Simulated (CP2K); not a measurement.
# PM6 run of CaBr (SMILES [Ca][Br])

Aim: the energy change on altering one bond length of CaBr at PM6, from 2 runs. 

Program for the calculation: CP2K 2026.2.

1 further run of the same task is left out (set aside as unsound or not needed).

**1. The system as given**

CaBr: 2 atoms, total charge 0, spin state doublet. As SMILES, `[Ca][Br]`. The shape comes from GFN2-xTB, which is rough for such elements, and wasn't checked as a minimum.

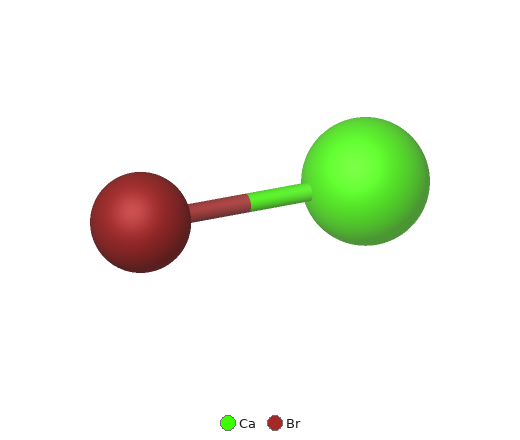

The structure, seen from a chosen angle (calcium green, bromine red).

**2. Energy and gradient at PM6**

Input file mol.inp:

```
&GLOBAL
  PROJECT mol
  RUN_TYPE ENERGY_FORCE
  PRINT_LEVEL MEDIUM
&END GLOBAL

&FORCE_EVAL
  METHOD Quickstep
  &DFT
    MULTIPLICITY 2
    LSD T
    &QS
      METHOD PM6
      EPS_DEFAULT 1.0E-10
      &SE
        &COULOMB
          CUTOFF [angstrom] 50
          RC_RANGE [angstrom] 0
        &END COULOMB
        &EXCHANGE
          CUTOFF [angstrom] 50
          RC_RANGE [angstrom] 0
        &END EXCHANGE
      &END SE
    &END QS
    # no periodic images
    &POISSON
      PERIODIC NONE
      POISSON_SOLVER ANALYTIC
    &END POISSON
    &SCF
      SCF_GUESS ATOMIC
      EPS_SCF 1.0E-06
      MAX_SCF 80
      ADDED_MOS 8
      &DIAGONALIZATION
        ALGORITHM STANDARD
      &END DIAGONALIZATION
      &MIXING
        METHOD DIRECT_P_MIXING
        ALPHA 0.4
      &END MIXING
    &END SCF
    # extra output
    &PRINT
      &MOMENTS
        PERIODIC F
        REFERENCE COM
        MAX_MOMENT 1
      &END MOMENTS
      &MO ON
        ENERGIES T
        OCCUPATION_NUMBERS T
        NDIGITS 6
        &EACH
          QS_SCF 0
        &END EACH
        ADD_LAST NUMERIC
      &END MO
      &HIRSHFELD OFF
      &END HIRSHFELD
    &END PRINT
  &END DFT
  # structure
  &SUBSYS
    &CELL
      ABC 8 8 10.6
      PERIODIC NONE
    &END CELL
    &COORD
      Ca     4.000000     4.000000     3.983645
      Br     4.000000     4.000000     6.616355
    &END COORD
  &END SUBSYS
  # extra output
  &PRINT
    &FORCES ON
    &END FORCES
  &END PRINT
&END FORCE_EVAL
```

Command:

```bash
$ OMP_NUM_THREADS=1 cp2k.psmp -i mol.inp -o mol.out
```

The log of the run:

```text
CP2K| version string:                                       CP2K version 2026.2
[...]
 GLOBAL| Method name                                                        CP2K
[...]
 GLOBAL| Run type                                                   ENERGY_FORCE
[...]
                             - Atoms:                                          2
[...]
                             - Spherical basis functions:                     13
[...]
 Number of electrons:                                                          5
[...]
     1 P_Mix/Diag. 0.40E+00    0.0     0.74967306        -8.3680464322 -8.37E+00
[...]
    20 DIIS/Diag.  0.79E-07    0.0     0.00000090        -9.0816206371 -5.62E-12
  *** SCF run converged in    20 steps ***
  Core-core repulsion energy [eV]:                             60.20896008474341
  Core Hamiltonian energy [eV]:                              -389.40470856458018
  Two-electron integral energy [eV]:                          164.14456657031337
  Electronic energy [eV]:                                    -307.33242527942349
  Total energy [eV]:                                         -247.12346519468005
  Atomic reference energy [eV]:                               245.78211674972610
  Heat of formation [kcal/mol]:                               -30.93223242485888
[...]
 SE_DIPOLE| Moment [Debye]         -0.00000000      -0.00000000       4.76087844
 SE_DIPOLE| Derivative [a.u.]       0.00000000       0.00000000       0.00000000
 ENERGY| Total FORCE_EVAL ( QS ) energy [hartree]             -9.081620637060496
 FORCES| Atomic forces [hartree/bohr]
 FORCES|   Atom     x               y               z               |f|
 FORCES|      1 -3.32533056E-17 -1.73132639E-17  7.83845740E-03   7.83845740E-03
 FORCES|      2  3.32533056E-17  1.73132639E-17 -7.83845740E-03   7.83845740E-03
 FORCES| Sum     0.00000000E+00  0.00000000E+00  0.00000000E+00
 FORCES| Total atomic force                                       0.00000000E+00
[...]
```

Run time: 0.95 s. Hardware: 1 thread of Intel Xeon 6975P-C (Granite Rapids), shared host; peak memory 0.18 GiB.

**3. The distorted shape**

Input file qs.inp:

```
&GLOBAL
  PROJECT qs
  RUN_TYPE ENERGY_FORCE
  PRINT_LEVEL MEDIUM
&END GLOBAL

&FORCE_EVAL
  METHOD QUICKSTEP
  &DFT
    CHARGE 0
    MULTIPLICITY 2
    UKS T
    &QS
      METHOD PM6
      EPS_DEFAULT 1.0E-10
      &SE
        &COULOMB
          CUTOFF [angstrom] 50
          RC_RANGE [angstrom] 0
        &END COULOMB
        &EXCHANGE
          CUTOFF [angstrom] 50
          RC_RANGE [angstrom] 0
        &END EXCHANGE
      &END SE
    &END QS
    &POISSON
      PERIODIC NONE
      POISSON_SOLVER ANALYTIC
    &END POISSON
    # SCF settings
    &SCF
      SCF_GUESS ATOMIC
      EPS_SCF 1.0E-06
      MAX_SCF 80
      ADDED_MOS 8
      &DIAGONALIZATION
        ALGORITHM STANDARD
      &END DIAGONALIZATION
      &MIXING
        METHOD DIRECT_P_MIXING
        ALPHA 0.4
      &END MIXING
    &END SCF
    &PRINT
      &MOMENTS
        PERIODIC F
        REFERENCE COM
        MAX_MOMENT 1
      &END MOMENTS
      &MO ON
        ENERGIES T
        OCCUPATION_NUMBERS T
        NDIGITS 6
        &EACH
          QS_SCF 0
        &END EACH
        ADD_LAST NUMERIC
      &END MO
      &HIRSHFELD OFF
      &END HIRSHFELD
    &END PRINT
  &END DFT
  # atoms, cell and kinds
  &SUBSYS
    &CELL
      ABC [angstrom] 8 8 10.9
      PERIODIC NONE
    &END CELL
    &COORD
      Ca     4.000000     4.000000     4.002000
      Br     4.000000     4.000000     6.898000
    &END COORD
  &END SUBSYS
  &PRINT
    &FORCES ON
    &END FORCES
  &END PRINT
&END FORCE_EVAL
```

Command:

```bash
$ OMP_NUM_THREADS=1 cp2k.psmp -i qs.inp -o qs.out
```

The log of the run:

```text
CP2K| version string:                                       CP2K version 2026.2
[...]
 GLOBAL| Method name                                                        CP2K
[...]
 GLOBAL| Run type                                                   ENERGY_FORCE
[...]
                             - Atoms:                                          2
[...]
                             - Spherical basis functions:                     13
[...]
 Number of electrons:                                                          5
[...]
     1 P_Mix/Diag. 0.40E+00    0.0     0.74976874        -8.3979872926 -8.40E+00
[...]
    20 DIIS/Diag.  0.64E-07    0.0     0.00000035        -9.0697865011 -3.26E-12
  *** SCF run converged in    20 steps ***
  Core-core repulsion energy [eV]:                             56.03399469220169
  Core Hamiltonian energy [eV]:                              -391.15410442662505
  Two-electron integral energy [eV]:                          176.63733550926978
  Electronic energy [eV]:                                    -302.83543667199018
  Total energy [eV]:                                         -246.80144197978845
  Atomic reference energy [eV]:                               245.78211674972610
  Heat of formation [kcal/mol]:                               -23.50620008650607
[...]
 SE_DIPOLE| Moment [Debye]          0.00000000       0.00000000       6.31088110
 SE_DIPOLE| Derivative [a.u.]       0.00000000       0.00000000       0.00000000
 ENERGY| Total FORCE_EVAL ( QS ) energy [hartree]             -9.069786501149283
 FORCES| Atomic forces [hartree/bohr]
 FORCES|   Atom     x               y               z               |f|
 FORCES|      1  6.59119289E-18  1.16797539E-17  3.53214065E-02   3.53214065E-02
 FORCES|      2 -6.59119289E-18 -1.16797539E-17 -3.53214065E-02   3.53214065E-02
 FORCES| Sum     0.00000000E+00  0.00000000E+00  0.00000000E+00
 FORCES| Total atomic force                                       0.00000000E+00
[...]
```

Run time: 1.1 s. Hardware: 1 thread of Intel Xeon 6975P-C (Granite Rapids), shared host; peak memory 0.18 GiB.

**4. What came out**

Level: PM6.

```
                                                           quantity           value
                                          first shape: total energy     -9.08162 Eh
                                         first shape: dipole moment          4.76 D
                    first shape: HOMO energy (highest over α and β)        -6.67 eV
                     first shape: LUMO energy (lowest over α and β)        -0.38 eV
                                     first shape: heat of formation  -30.9 kcal/mol
                              first shape: largest force on an atom      0.403 eV/Å
                                      distorted shape: total energy     -9.06979 Eh
                                     distorted shape: dipole moment          6.31 D
                distorted shape: HOMO energy (highest over α and β)        -6.80 eV
                 distorted shape: LUMO energy (lowest over α and β)        -0.93 eV
         distorted shape: heat of formation at this unrelaxed shape  -23.5 kcal/mol
                          distorted shape: largest force on an atom      1.816 eV/Å
energy change with the Ca1–Br2 bond stretched from 2.633 to 2.896 Å        0.322 eV
```

**Reading.** With the Ca1–Br2 bond stretched from 2.633 to 2.896 Å the energy rises by 0.32 eV (7.4 kcal/mol). The first shape isn't relaxed at this level, so the change isn't measured from a minimum. The largest force (first shape) is 0.40 eV/Å: the shape isn't a stationary point for this species at this level.
